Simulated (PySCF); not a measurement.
NMR shielding calculation, with input and output: NH₆F₃

System: NH₆F₃.
Method: GIAO PBE0/pcSseg-2 NMR shielding, non-relativistic, gas phase (PySCF 2.14.0).

The geometry comes from this level: PBE0-D3(BJ)/def2-SVPD. Figures and captions count atoms from 1; the log counts them from 0 in places.

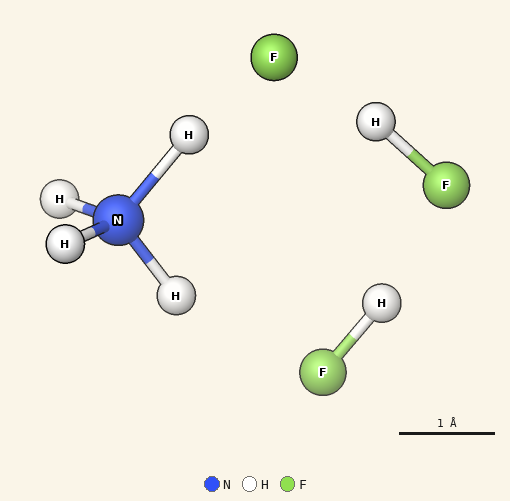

*The structure as given in the input (ball-and-stick view, seen at a tilt).*

Bond lengths as drawn: F–H 0.97 to 1.03 Å and H–N 1.02 to 1.19 Å.

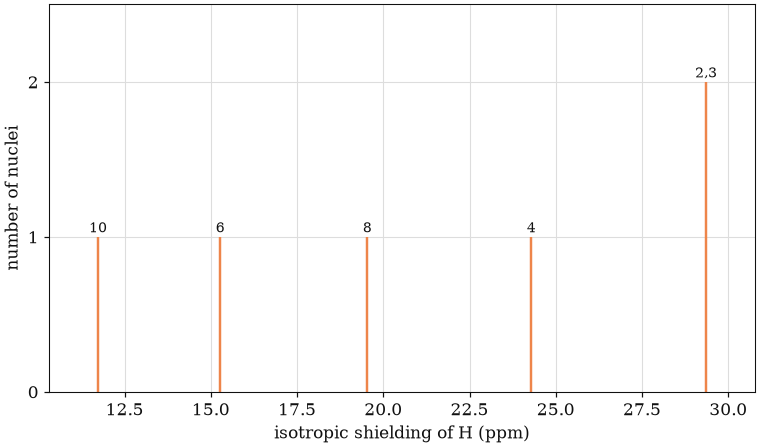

*Isotropic shieldings of the hydrogen nuclei in this fixed geometry, labelled by atom number; shielding grows to the right, so chemical shift grows to the left.*

The least shielded is H10 (11.7 ppm), the most shielded H3 (29.4 ppm).

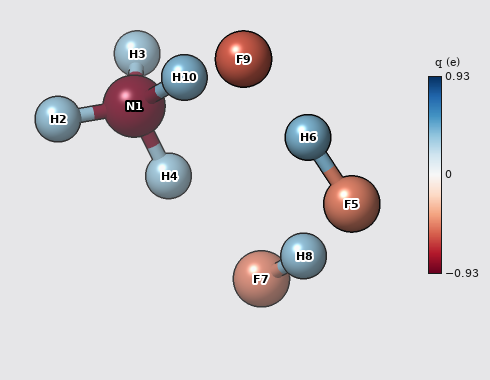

*ESP-fitted charges, as the colour of each atom (ball-and-stick view, seen at a tilt; atoms are numbered from 1 in the order of the input).*

By element: N −0.88, H +0.37 to +0.43 and F −0.56 to −0.46 e.

These pictures come from the run below.

The input
```
{"job": {"kind": "nmr", "xc": "PBE0", "basis": "pcSseg-2"}, "charge": 0, "multiplicity": 1, "parts": [{"atoms": "0-3", "charge": 0, "multiplicity": 1}, {"atoms": "4-5", "charge": 0, "multiplicity": 1}, {"atoms": "6-7", "charge": 0, "multiplicity": 1}, {"atoms": "8-9", "charge": 0, "multiplicity": 1}]}
N      0.056722     0.132583    -0.054208
H      0.469206     0.673575     0.701628
H     -0.745780    -0.381002     0.301257
H      0.755421    -0.532225    -0.427276
F      1.004569     0.246626    -3.393562
H      0.343506     0.829717    -2.863003
F      1.778330    -1.261442    -1.674868
H      1.539217    -0.710844    -2.440916
F     -0.432890     1.436410    -2.023875
H     -0.239237     0.822918    -0.980188
```

The first line tells a small driver script what to run in PySCF; the rest is the geometry in Å.

Command:
```bash
OMP_NUM_THREADS=1 python <driver script> task.json out
```

Output
```
coarse grid: 8040 points
cycle   1  E = -357.6492178226  dE = -1.152e-01  |g| = 8.781e-01  |ddm| = 1.598e+00
cycle   2  E = -357.5513807004  dE =  9.784e-02  |g| = 1.240e+00  |ddm| = 9.088e-01
cycle   3  E = -357.7659940111  dE = -2.146e-01  |g| = 9.773e-02  |ddm| = 5.447e-01
cycle   4  E = -357.7671268670  dE = -1.133e-03  |g| = 4.769e-02  |ddm| = 5.255e-02
cycle   5  E = -357.7674624369  dE = -3.356e-04  |g| = 6.801e-03  |ddm| = 1.950e-02
cycle   6  E = -357.7674676009  dE = -5.164e-06  |g| = 2.805e-03  |ddm| = 3.467e-03
final grid: 78040 points
cycle   7  E = -357.7612642552  dE = -1.547e-04  |g| = 4.183e-03  |ddm| = 2.554e-02
cycle   8  E = -357.7612635998  dE =  6.554e-07  |g| = 4.456e-03  |ddm| = 3.157e-03
cycle   9  E = -357.7612667430  dE = -3.143e-06  |g| = 7.494e-04  |ddm| = 1.867e-03
cycle  10  E = -357.7612667996  dE = -5.659e-08  |g| = 4.180e-04  |ddm| = 3.909e-04
cycle  11  E = -357.7612668238  dE = -2.424e-08  |g| = 4.607e-05  |ddm| = 1.707e-04
cycle  12  E = -357.7612668241  dE = -2.830e-10  |g| = 7.409e-06  |ddm| = 2.003e-05
converged SCF energy = -357.7612668241

GIAO shielding tensors (ppm)
atom      isotropic    diamagn.    paramagn.     s11        s22        s33       span
  0 N      232.168     314.487     -82.319    228.634    230.254    237.615      8.981
  1 H       29.358      30.168      -0.810     24.082     24.638     39.353     15.271
  2 H       29.360      30.449      -1.089     24.087     24.666     39.327     15.241
  3 H       24.291      27.859      -3.568     13.909     17.558     41.407     27.497
  4 F      361.281     471.119    -109.837    299.548    359.466    424.830    125.283
  5 H       15.273      21.939      -6.666     -2.278      1.639     46.459     48.737
  6 F      373.705     469.996     -96.291    320.883    369.927    430.306    109.423
  7 H       19.538      25.413      -5.875      3.881      7.866     46.868     42.987
  8 F      304.608     475.167    -170.559    223.536    294.407    395.880    172.344
  9 H       11.732      16.682      -4.951     -6.512     -2.742     44.449     50.961

== part 1 alone, relaxed ==
coarse grid: 2928 points
cycle   1  E = -56.4856367111  dE = -9.860e-02  |g| = 3.738e-01  |ddm| = 1.072e+00
cycle   2  E = -56.4620501562  dE =  2.359e-02  |g| = 5.060e-01  |ddm| = 5.354e-01
cycle   3  E = -56.5164759652  dE = -5.443e-02  |g| = 1.744e-02  |ddm| = 2.975e-01
cycle   4  E = -56.5165300676  dE = -5.410e-05  |g| = 3.060e-03  |ddm| = 1.550e-02
cycle   5  E = -56.5165316793  dE = -1.612e-06  |g| = 2.697e-04  |ddm| = 2.096e-03
final grid: 27112 points
cycle   6  E = -56.5163899637  dE = -1.705e-05  |g| = 5.499e-03  |ddm| = 7.879e-03
cycle   7  E = -56.5163849928  dE =  4.971e-06  |g| = 7.446e-03  |ddm| = 5.792e-03
cycle   8  E = -56.5163961019  dE = -1.111e-05  |g| = 1.214e-04  |ddm| = 3.540e-03
cycle   9  E = -56.5163961045  dE = -2.604e-09  |g| = 3.177e-05  |ddm| = 9.526e-05
cycle  10  E = -56.5163961047  dE = -2.436e-10  |g| = 3.166e-06  |ddm| = 4.762e-05
converged SCF energy = -56.5163961047

GIAO shielding tensors (ppm)
atom      isotropic    diamagn.    paramagn.     s11        s22        s33       span
  0 N      262.497     315.193     -52.696    229.861    278.814    278.816     48.956
  1 H       31.485      31.340       0.145     25.803     26.584     42.068     16.265
  2 H       31.485      31.347       0.139     25.803     26.584     42.069     16.265
  3 H       31.485      31.344       0.141     25.803     26.584     42.068     16.265

== part 2 alone, relaxed ==
coarse grid: 1712 points
cycle   1  E = -100.3579947801  dE = -3.814e-02  |g| = 4.991e-01  |ddm| = 6.682e-01
cycle   2  E = -100.3252276338  dE =  3.277e-02  |g| = 7.164e-01  |ddm| = 4.654e-01
cycle   3  E = -100.3975621338  dE = -7.233e-02  |g| = 2.270e-02  |ddm| = 2.548e-01
cycle   4  E = -100.3976315251  dE = -6.939e-05  |g| = 4.241e-03  |ddm| = 9.340e-03
cycle   5  E = -100.3976333396  dE = -1.815e-06  |g| = 2.700e-04  |ddm| = 1.311e-03
final grid: 16976 points
cycle   6  E = -100.3941206528  dE = -2.773e-05  |g| = 3.699e-03  |ddm| = 7.908e-03
cycle   7  E = -100.3941193588  dE =  1.294e-06  |g| = 4.748e-03  |ddm| = 2.627e-03
cycle   8  E = -100.3941223726  dE = -3.014e-06  |g| = 1.821e-04  |ddm| = 1.572e-03
cycle   9  E = -100.3941223766  dE = -3.938e-09  |g| = 1.497e-05  |ddm| = 6.197e-05
cycle  10  E = -100.3941223766  dE = -2.778e-11  |g| = 2.867e-06  |ddm| = 6.234e-06
converged SCF energy = -100.3941223766

GIAO shielding tensors (ppm)
atom      isotropic    diamagn.    paramagn.     s11        s22        s33       span
  0 F      410.887     463.822     -52.935    375.524    375.524    481.614    106.090
  1 H       29.189      29.665      -0.476     21.753     21.753     44.062     22.309
```

Key numbers

- outcome: converged
- total energy: −357.761267 hartree
- HOMO: −10.16 eV
- LUMO: −0.43 eV
- dipole moment: 5.84 D
- isotropic shielding, N: 232.2 ppm
- isotropic shielding, H: 11.7 to 29.4 ppm
- isotropic shielding, F: 304.6 to 373.7 ppm
- hardware: 1 CPU thread, shared host
- wall time: 22 s
- peak memory: 0.8 GiB

Hardware used: one thread of Arm Neoverse V1. The machine was shared with other jobs.
